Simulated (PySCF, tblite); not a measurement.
# CH8NO+, a complex of two parts as drawn: NMR shifts, interaction energy, spin-spin couplings and core binding energies, part 2 of 3

tblite 0.8.0 and PySCF 2.14.0. Atoms count from 0, parts from 1.

### Step 5. Interaction energy: wB97M-D3(BJ)/def2-TZVPD

The job: settings as JSON, then the geometry in Å.

```
{"job": {"kind": "inter", "xc": "wB97M-D3(BJ)", "basis": "def2-TZVPD", "pairs": false}, "charge": 1, "multiplicity": 1, "parts": [{"atoms": "0-6", "charge": 1, "multiplicity": 1}, {"atoms": "7-10", "charge": 0, "multiplicity": 1}]}
C     -0.776571     0.398364     0.332952
O      0.339518    -0.173539    -0.357502
H     -0.553961     1.430737     0.629661
H     -1.620886     0.408487    -0.365553
H     -1.036862    -0.200832     1.215620
H      0.223337    -1.101711    -1.546767
H      1.152611    -0.052750     0.142495
N      0.119452    -1.746473    -2.418642
H      1.026219    -2.148711    -2.668760
H     -0.532178    -2.508979    -2.219754
H     -0.231161    -1.210069    -3.216216
```

Method: wB97M-D3(BJ)/def2-TZVPD interaction energy, counterpoise and uncorrected, gas phase.

Log:

```text
part 1, own basis, geometry of the cluster
coarse grid: 22720 points
cycle   1  E = -115.9496738753  dE =  3.022e-01  |g| = 3.410e-01  |ddm| = 1.589e+00
cycle   2  E = -115.9672263111  dE = -1.755e-02  |g| = 3.067e-01  |ddm| = 4.814e-01
cycle   3  E = -115.9814734799  dE = -1.425e-02  |g| = 5.080e-02  |ddm| = 1.372e-01
cycle   4  E = -115.9820803727  dE = -6.069e-04  |g| = 1.837e-02  |ddm| = 5.061e-02
cycle   5  E = -115.9821574088  dE = -7.704e-05  |g| = 3.943e-03  |ddm| = 1.293e-02
cycle   6  E = -115.9821634987  dE = -6.090e-06  |g| = 7.127e-04  |ddm| = 5.538e-03
final grid: 49280 points
cycle   7  E = -115.9821420313  dE = -5.268e-07  |g| = 3.704e-04  |ddm| = 3.625e-03
cycle   8  E = -115.9821421455  dE = -1.142e-07  |g| = 2.329e-04  |ddm| = 8.142e-04
cycle   9  E = -115.9821421733  dE = -2.779e-08  |g| = 1.136e-04  |ddm| = 2.450e-04
cycle  10  E = -115.9821421896  dE = -1.635e-08  |g| = 6.601e-05  |ddm| = 3.062e-04
cycle  11  E = -115.9821421919  dE = -2.302e-09  |g| = 1.669e-05  |ddm| = 1.007e-04
cycle  12  E = -115.9821421923  dE = -4.283e-10  |g| = 6.035e-06  |ddm| = 5.243e-05
converged SCF energy = -115.9821421923

part 2, own basis, geometry of the cluster
coarse grid: 12536 points
cycle   1  E = -56.5696582857  dE = -1.476e-01  |g| = 2.973e-01  |ddm| = 1.086e+00
cycle   2  E = -56.5777631443  dE = -8.105e-03  |g| = 2.686e-01  |ddm| = 2.623e-01
cycle   3  E = -56.5914049972  dE = -1.364e-02  |g| = 2.087e-02  |ddm| = 1.096e-01
cycle   4  E = -56.5915099332  dE = -1.049e-04  |g| = 5.183e-03  |ddm| = 1.714e-02
cycle   5  E = -56.5915212056  dE = -1.127e-05  |g| = 7.683e-04  |ddm| = 8.709e-03
cycle   6  E = -56.5915216595  dE = -4.539e-07  |g| = 1.133e-04  |ddm| = 3.258e-03
final grid: 27112 points
cycle   7  E = -56.5915132528  dE = -1.616e-08  |g| = 5.979e-05  |ddm| = 8.966e-04
cycle   8  E = -56.5915132549  dE = -2.106e-09  |g| = 4.592e-05  |ddm| = 3.099e-04
cycle   9  E = -56.5915132555  dE = -5.554e-10  |g| = 1.291e-05  |ddm| = 6.402e-05
converged SCF energy = -56.5915132555

part 1, own basis, relaxed alone
coarse grid: 22720 points
cycle   1  E = -116.0549252151  dE =  4.127e-01  |g| = 3.314e-01  |ddm| = 1.563e+00
cycle   2  E = -116.0789872913  dE = -2.406e-02  |g| = 1.761e-01  |ddm| = 4.693e-01
cycle   3  E = -116.0840589888  dE = -5.072e-03  |g| = 5.126e-02  |ddm| = 1.189e-01
cycle   4  E = -116.0845022123  dE = -4.432e-04  |g| = 1.737e-02  |ddm| = 4.097e-02
cycle   5  E = -116.0845505162  dE = -4.830e-05  |g| = 3.321e-03  |ddm| = 8.962e-03
cycle   6  E = -116.0845530771  dE = -2.561e-06  |g| = 6.158e-04  |ddm| = 3.376e-03
final grid: 49280 points
cycle   7  E = -116.0845506767  dE = -7.284e-08  |g| = 5.142e-04  |ddm| = 1.475e-03
cycle   8  E = -116.0845506832  dE = -6.539e-09  |g| = 5.090e-04  |ddm| = 5.216e-04
cycle   9  E = -116.0845507224  dE = -3.920e-08  |g| = 2.848e-05  |ddm| = 2.222e-04
cycle  10  E = -116.0845507227  dE = -2.482e-10  |g| = 1.256e-05  |ddm| = 3.608e-05
converged SCF energy = -116.0845507227

part 2, own basis, relaxed alone
coarse grid: 12536 points
cycle   1  E = -56.5694041863  dE = -1.294e-01  |g| = 3.023e-01  |ddm| = 1.089e+00
cycle   2  E = -56.5779580424  dE = -8.554e-03  |g| = 2.716e-01  |ddm| = 2.675e-01
cycle   3  E = -56.5918794282  dE = -1.392e-02  |g| = 2.124e-02  |ddm| = 1.115e-01
cycle   4  E = -56.5919850208  dE = -1.056e-04  |g| = 5.194e-03  |ddm| = 1.727e-02
cycle   5  E = -56.5919961565  dE = -1.114e-05  |g| = 7.322e-04  |ddm| = 8.713e-03
cycle   6  E = -56.5919965715  dE = -4.151e-07  |g| = 1.111e-04  |ddm| = 3.175e-03
final grid: 27112 points
cycle   7  E = -56.5919843173  dE = -1.710e-08  |g| = 6.600e-05  |ddm| = 8.362e-04
cycle   8  E = -56.5919843194  dE = -2.162e-09  |g| = 5.364e-05  |ddm| = 2.716e-04
cycle   9  E = -56.5919843201  dE = -6.927e-10  |g| = 1.250e-05  |ddm| = 5.496e-05
converged SCF energy = -56.5919843201

cluster
final grid: 76384 points
cycle   1  E = -172.7361803211  dE = -2.028e-01  |g| = 1.957e-01  |ddm| = 1.155e+00
cycle   2  E = -172.7481151980  dE = -1.193e-02  |g| = 9.537e-02  |ddm| = 2.797e-01
cycle   3  E = -172.7500183155  dE = -1.903e-03  |g| = 3.615e-02  |ddm| = 8.295e-02
cycle   4  E = -172.7503626565  dE = -3.443e-04  |g| = 1.145e-02  |ddm| = 4.584e-02
cycle   5  E = -172.7503986109  dE = -3.595e-05  |g| = 4.184e-03  |ddm| = 1.652e-02
cycle   6  E = -172.7504016655  dE = -3.055e-06  |g| = 6.287e-04  |ddm| = 3.569e-03
cycle   7  E = -172.7504018554  dE = -1.898e-07  |g| = 1.429e-04  |ddm| = 1.625e-03
cycle   8  E = -172.7504018649  dE = -9.545e-09  |g| = 3.103e-05  |ddm| = 3.106e-04
cycle   9  E = -172.7504018657  dE = -7.254e-10  |g| = 1.360e-05  |ddm| = 1.012e-04
converged SCF energy = -172.7504018657

part 1 in the basis of the cluster
final grid: 76384 points
cycle   1  E = -115.9823481326  dE = -2.099e-04  |g| = 2.313e-03  |ddm| = 6.747e-01
cycle   2  E = -115.9823497739  dE = -1.641e-06  |g| = 2.933e-04  |ddm| = 8.179e-02
cycle   3  E = -115.9823497973  dE = -2.343e-08  |g| = 1.988e-04  |ddm| = 1.024e-02
cycle   4  E = -115.9823498038  dE = -6.526e-09  |g| = 3.007e-05  |ddm| = 2.166e-04
cycle   5  E = -115.9823498040  dE = -1.972e-10  |g| = 7.067e-06  |ddm| = 1.662e-04
converged SCF energy = -115.9823498040

part 2 in the basis of the cluster
final grid: 76384 points
cycle   1  E = -56.5919334403  dE = -4.230e-04  |g| = 4.848e-03  |ddm| = 1.006e+00
cycle   2  E = -56.5919510776  dE = -1.764e-05  |g| = 1.253e-03  |ddm| = 1.990e-01
cycle   3  E = -56.5919521907  dE = -1.113e-06  |g| = 9.523e-04  |ddm| = 4.588e-02
cycle   4  E = -56.5919523821  dE = -1.915e-07  |g| = 7.200e-05  |ddm| = 4.141e-03
cycle   5  E = -56.5919523883  dE = -6.199e-09  |g| = 1.124e-05  |ddm| = 1.722e-03
cycle   6  E = -56.5919523885  dE = -1.188e-10  |g| = 2.451e-06  |ddm| = 7.659e-05
converged SCF energy = -56.5919523885

Interaction energy (kcal/mol)
  counterpoise     -111.628
  uncorrected      -112.039
  dispersion part    -1.124
  deformation        64.431
  binding           -47.197

Decomposition of the uncorrected value (kcal/mol)
  electrostatic     -54.422
  Pauli              79.718
  orbital          -136.210
  dispersion         -1.124

Charge of each part in the cluster: 0.715 0.285
```

Run time: 23 s. Hardware: 1 thread of AMD EPYC 9R45, shared host; peak memory 0.58 GiB.

Contacts at this geometry (a selection, picked against the atoms' radii; other short pairs can be missing):

| atoms | distance (Å) | kind (by distance and angle) | angle (°) |
| --- | --- | --- | --- |
| H5···N7 | 1.09 | bonding distance | – |

The decomposition goes in steps from the parts' own densities: electrostatics between them unchanged, then the rise on making their orbitals orthogonal (called Pauli here; it holds the exchange-correlation between the parts too, so it can be small or negative at long range), then orbital relaxation, then the dispersion term. Charges of the parts share the cluster's density out in proportion to the parts' own densities.

The SCF energies in the log hold no dispersion term; the tabulated energies do.

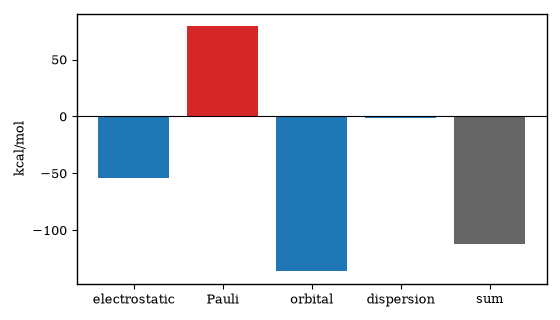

The terms of the uncorrected interaction energy.

The parts:

| part | SMILES | deformation (kcal/mol) | HOMO alone (eV) | charge in the cluster (e) |
| --- | --- | --- | --- | --- |
| 1 | C[OH2+] | 64.13 | -19.73 | 0.715 |
| 2 | N | 0.30 | -10.26 | 0.285 |

At this geometry H5 has moved to N7 of another part (1.09 Å), so this energy is mostly that of cutting a chemical bond between strained fragments, not an intermolecular interaction.

### Step 6. Interaction energy: PBE0-D3(BJ)/def2-TZVPD

Same as in step 5 but for these lines:

```diff
@@ -1,2 +1,2 @@
-{"job": {"kind": "inter", "xc": "wB97M-D3(BJ)", "basis": "def2-TZVPD", "pairs": false}, "charge": 1, "multiplicity": 1, "parts": [{"atoms": "0-6", "charge": 1, "multiplicity": 1}, {"atoms": "7-10", "charge": 0, "multiplicity": 1}]}
+{"job": {"kind": "inter", "xc": "PBE0", "basis": "def2-TZVPD", "disp": "d3bj"}, "charge": 1, "multiplicity": 1, "parts": [{"atoms": "0-6", "charge": 1, "multiplicity": 1}, {"atoms": "7-10", "charge": 0, "multiplicity": 1}]}
 C     -0.776571     0.398364     0.332952
```

With the program's defaults for keys left out, this is: PBE0-D3(BJ)/def2-TZVPD interaction energy, counterpoise and uncorrected, gas phase.

Log:

```text
part 1, own basis, geometry of the cluster
coarse grid: 5272 points
cycle   1  E = -115.7996941368  dE =  3.145e-01  |g| = 3.835e-01  |ddm| = 1.607e+00
cycle   2  E = -115.7700863723  dE =  2.961e-02  |g| = 6.018e-01  |ddm| = 6.121e-01
cycle   3  E = -115.8370170662  dE = -6.693e-02  |g| = 5.369e-02  |ddm| = 2.916e-01
cycle   4  E = -115.8376529054  dE = -6.358e-04  |g| = 9.694e-03  |ddm| = 4.397e-02
cycle   5  E = -115.8376732815  dE = -2.038e-05  |g| = 3.504e-03  |ddm| = 1.288e-02
cycle   6  E = -115.8376762253  dE = -2.944e-06  |g| = 8.747e-04  |ddm| = 2.663e-03
final grid: 49280 points
cycle   7  E = -115.8338102144  dE = -2.782e-05  |g| = 7.052e-03  |ddm| = 6.405e-02
cycle   8  E = -115.8338052199  dE =  4.995e-06  |g| = 8.899e-03  |ddm| = 7.847e-03
cycle   9  E = -115.8338196978  dE = -1.448e-05  |g| = 1.284e-03  |ddm| = 4.043e-03
cycle  10  E = -115.8338200205  dE = -3.227e-07  |g| = 1.383e-04  |ddm| = 7.008e-04
cycle  11  E = -115.8338200248  dE = -4.282e-09  |g| = 2.001e-05  |ddm| = 1.148e-04
cycle  12  E = -115.8338200249  dE = -9.823e-11  |g| = 3.436e-06  |ddm| = 2.264e-05
converged SCF energy = -115.8338200249

part 2, own basis, geometry of the cluster
coarse grid: 2928 points
cycle   1  E = -56.4894695373  dE = -1.103e-01  |g| = 3.666e-01  |ddm| = 1.099e+00
cycle   2  E = -56.4629440386  dE =  2.653e-02  |g| = 5.151e-01  |ddm| = 4.369e-01
cycle   3  E = -56.5195463707  dE = -5.660e-02  |g| = 1.587e-02  |ddm| = 2.452e-01
cycle   4  E = -56.5195956589  dE = -4.929e-05  |g| = 3.431e-03  |ddm| = 8.703e-03
cycle   5  E = -56.5195979445  dE = -2.286e-06  |g| = 3.258e-04  |ddm| = 2.175e-03
final grid: 27112 points
cycle   6  E = -56.5145345885  dE = -1.299e-05  |g| = 5.778e-03  |ddm| = 1.427e-02
cycle   7  E = -56.5145284831  dE =  6.105e-06  |g| = 8.021e-03  |ddm| = 6.179e-03
cycle   8  E = -56.5145413398  dE = -1.286e-05  |g| = 1.173e-04  |ddm| = 3.581e-03
cycle   9  E = -56.5145413429  dE = -3.035e-09  |g| = 3.316e-05  |ddm| = 8.872e-05
cycle  10  E = -56.5145413432  dE = -2.946e-10  |g| = 3.529e-06  |ddm| = 2.384e-05
converged SCF energy = -56.5145413432

part 1, own basis, relaxed alone
coarse grid: 5272 points
cycle   1  E = -115.9228096889  dE =  3.623e-01  |g| = 3.058e-01  |ddm| = 1.576e+00
cycle   2  E = -115.9299129673  dE = -7.103e-03  |g| = 2.662e-01  |ddm| = 5.044e-01
cycle   3  E = -115.9399373183  dE = -1.002e-02  |g| = 7.371e-02  |ddm| = 1.552e-01
cycle   4  E = -115.9408917099  dE = -9.544e-04  |g| = 7.106e-03  |ddm| = 3.728e-02
cycle   5  E = -115.9409014910  dE = -9.781e-06  |g| = 8.266e-04  |ddm| = 9.385e-03
final grid: 49280 points
cycle   6  E = -115.9366973895  dE = -3.470e-05  |g| = 6.829e-03  |ddm| = 5.178e-02
cycle   7  E = -115.9366938037  dE =  3.586e-06  |g| = 8.249e-03  |ddm| = 7.308e-03
cycle   8  E = -115.9367066220  dE = -1.282e-05  |g| = 8.295e-04  |ddm| = 3.867e-03
cycle   9  E = -115.9367067375  dE = -1.155e-07  |g| = 1.700e-04  |ddm| = 4.936e-04
cycle  10  E = -115.9367067432  dE = -5.658e-09  |g| = 2.083e-05  |ddm| = 1.066e-04
cycle  11  E = -115.9367067433  dE = -7.987e-11  |g| = 2.128e-06  |ddm| = 1.832e-05
converged SCF energy = -115.9367067433

part 2, own basis, relaxed alone
coarse grid: 2928 points
cycle   1  E = -56.4894891088  dE = -9.634e-02  |g| = 3.707e-01  |ddm| = 1.101e+00
cycle   2  E = -56.4630696072  dE =  2.642e-02  |g| = 5.179e-01  |ddm| = 4.425e-01
cycle   3  E = -56.5201650332  dE = -5.710e-02  |g| = 1.575e-02  |ddm| = 2.484e-01
cycle   4  E = -56.5202135067  dE = -4.847e-05  |g| = 3.353e-03  |ddm| = 8.630e-03
cycle   5  E = -56.5202156775  dE = -2.171e-06  |g| = 3.222e-04  |ddm| = 2.235e-03
final grid: 27112 points
cycle   6  E = -56.5150252335  dE = -1.163e-05  |g| = 5.620e-03  |ddm| = 1.633e-02
cycle   7  E = -56.5150197775  dE =  5.456e-06  |g| = 7.687e-03  |ddm| = 5.842e-03
cycle   8  E = -56.5150315459  dE = -1.177e-05  |g| = 1.445e-04  |ddm| = 3.474e-03
cycle   9  E = -56.5150315505  dE = -4.603e-09  |g| = 3.204e-05  |ddm| = 9.664e-05
cycle  10  E = -56.5150315508  dE = -2.945e-10  |g| = 3.537e-06  |ddm| = 2.837e-05
converged SCF energy = -56.5150315508

cluster
final grid: 76384 points
cycle   1  E = -172.5154422247  dE = -2.031e-01  |g| = 2.390e-01  |ddm| = 1.293e+00
cycle   2  E = -172.5247082740  dE = -9.266e-03  |g| = 1.602e-01  |ddm| = 3.756e-01
cycle   3  E = -172.5299630618  dE = -5.255e-03  |g| = 4.142e-02  |ddm| = 1.273e-01
cycle   4  E = -172.5302831070  dE = -3.200e-04  |g| = 6.592e-03  |ddm| = 2.275e-02
cycle   5  E = -172.5302910478  dE = -7.941e-06  |g| = 2.928e-03  |ddm| = 6.648e-03
cycle   6  E = -172.5302924389  dE = -1.391e-06  |g| = 8.349e-04  |ddm| = 2.372e-03
cycle   7  E = -172.5302925552  dE = -1.163e-07  |g| = 1.149e-04  |ddm| = 4.860e-04
cycle   8  E = -172.5302925578  dE = -2.625e-09  |g| = 3.838e-05  |ddm| = 1.263e-04
cycle   9  E = -172.5302925581  dE = -3.286e-10  |g| = 6.669e-06  |ddm| = 3.343e-05
converged SCF energy = -172.5302925581

part 1 in the basis of the cluster
final grid: 76384 points
cycle   1  E = -115.8340481837  dE = -2.327e-04  |g| = 1.102e-03  |ddm| = 7.573e-01
cycle   2  E = -115.8340484437  dE = -2.600e-07  |g| = 2.435e-04  |ddm| = 3.160e-02
cycle   3  E = -115.8340484329  dE =  1.076e-08  |g| = 3.579e-04  |ddm| = 1.433e-03
cycle   4  E = -115.8340484577  dE = -2.478e-08  |g| = 3.678e-05  |ddm| = 1.863e-04
cycle   5  E = -115.8340484580  dE = -2.979e-10  |g| = 9.292e-06  |ddm| = 3.186e-05
converged SCF energy = -115.8340484580

part 2 in the basis of the cluster
final grid: 76384 points
cycle   1  E = -56.5149219754  dE = -3.831e-04  |g| = 2.280e-03  |ddm| = 1.055e+00
cycle   2  E = -56.5149244401  dE = -2.465e-06  |g| = 1.596e-03  |ddm| = 8.218e-02
cycle   3  E = -56.5149248517  dE = -4.117e-07  |g| = 8.086e-04  |ddm| = 5.622e-03
cycle   4  E = -56.5149249869  dE = -1.351e-07  |g| = 2.358e-05  |ddm| = 2.496e-03
cycle   5  E = -56.5149249870  dE = -1.428e-10  |g| = 5.162e-06  |ddm| = 4.960e-05
converged SCF energy = -56.5149249870

Interaction energy (kcal/mol)
  counterpoise     -114.487
  uncorrected      -114.875
  dispersion part    -0.707
  deformation        64.775
  binding           -49.712

Decomposition of the uncorrected value (kcal/mol)
  electrostatic     -56.033
  Pauli              78.631
  orbital          -136.766
  dispersion         -0.707

Charge of each part in the cluster: 0.709 0.291
```

Run time: 12 s. Hardware: 1 thread of AMD EPYC 9R45, shared host; peak memory 0.58 GiB.

Counterpoise interaction energy: -114.5 kcal/mol.

At this geometry H5 has moved to N7 of another part (1.09 Å), so this energy is mostly that of cutting a chemical bond between strained fragments, not an intermolecular interaction.

[end of part 2 of 3]
